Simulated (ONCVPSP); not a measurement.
Input of ONCVPSP 4.0.1:

```
# ATOM AND REFERENCE CONFIGURATION
# atsym  z   nc   nv     iexc    psfile
  Fm 100.00   13    5        3      upf
#
#   n    l    f
    1    0    2.00
    2    0    2.00
    2    1    6.00
    3    0    2.00
    3    1    6.00
    3    2   10.00
    4    0    2.00
    4    1    6.00
    4    2   10.00
    4    3   14.00
    5    0    2.00
    5    1    6.00
    5    2   10.00
    5    3   12.00
    6    0    2.00
    6    1    6.00
    7    0    1.00
    7    1    1.00
#
# PSEUDOPOTENTIAL AND OPTIMIZATION
# lmax
    3
#
#   l,   rc,      ep,       ncon, nbas, qcut
    0    2.05    0.00    4    8    6.20
    1    2.65    0.00    3    6    7.40
    2    2.05    0.36    4    8    4.60
    3    1.10    0.00    4    8   21.00
#
# LOCAL POTENTIAL
# lloc, lpopt,  rc(5),   dvloc0
    4    4    0.80    0.00
#
# VANDERBILT-KLEINMAN-BYLANDER PROJECTORs
# l, nproj, debl
    0    2    3.20
    1    2    0.60
    2    2    0.40
    3    3    2.70
#
# MODEL CORE CHARGE
# icmod, fcfact, rcfact
    3    3.00    1.50
#
# LOG DERIVATIVE ANALYSIS
# epsh1, epsh2, depsh
   -4.00    5.00    0.02
#
# OUTPUT GRID
# rlmax, drl
    6.00    0.01
#
# TEST CONFIGURATIONS
# ncnf
    4
# nvcnf
#   n    l    f
    5
    5    3   12.00
    6    0    2.00
    6    1    6.00
    7    0    2.00
    7    1    0.00
#
    5
    5    3   12.00
    6    0    2.00
    6    1    6.00
    7    0    1.00
    7    1    0.00
#
    5
    5    3   12.00
    6    0    2.00
    6    1    6.00
    7    0    0.00
    7    1    0.00
#
    6
    5    3   12.00
    6    0    2.00
    6    1    6.00
    7    0    0.00
    7    1    0.00
    6    2    1.00
#
```

Launched with:
```bash
oncvpsp.x < Fm.dat > Fm.out
```

Functional and relativity: LDA (Perdew-Zunger), scalar-relativistic.

In the d channel the program set the typed energies aside and used 0.050, 0.450 Ha.

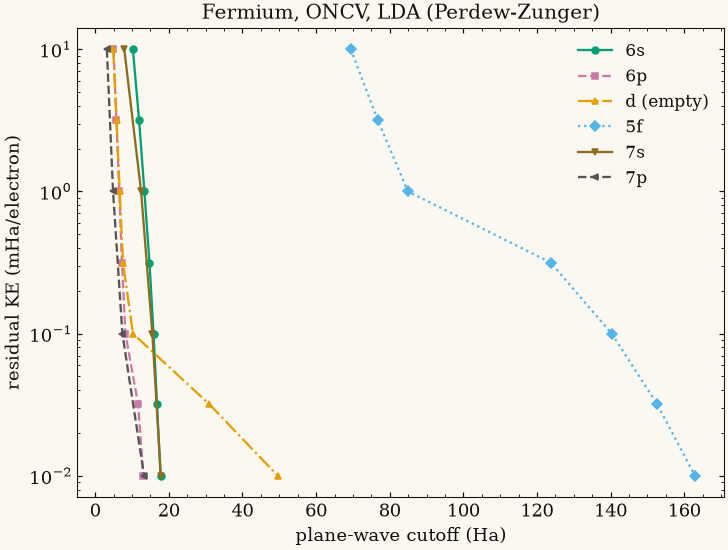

Residual kinetic energy of the pseudo-waves (the first of each channel, and further valence shells) beyond the plane-wave cutoff, as the generator prints it.

Q: Which wave is the hardest at 1 mHa per electron, and which settings govern it?

A: 5f, with rc = 1.10 bohr and qcut = 21 1/bohr. The optimisation minimises, but can't always remove, the kinetic energy above qcut²/2 = 220.5 Ha, and a larger rc would as a rule soften the wave at some cost in transferability.

Q: Read the cutoffs for an error of 1 mHa per electron.

A: 5f: 85 Ha; 6s: 13 Ha; 7s: 12 Ha; d (empty): 6.7 Ha; 6p: 6.5 Ha; 7p: 4.8 Ha.

Q: Which cutoffs does the potential need for its occupied states?

A: 85 Ha for 1 mHa and 140 Ha for 0.1 mHa per electron. The first is set by 5f.

The potential isn't sound: its ghost test gives GHOST(-) flagged for s at -357.0 eV, p at -155.5 eV; GHOST(+) flagged for d at -0.64 eV (flags above 300 eV left out).

Timing: the ONCVPSP run behind this took 7.6 s (wall time) on one thread (processor not recorded).
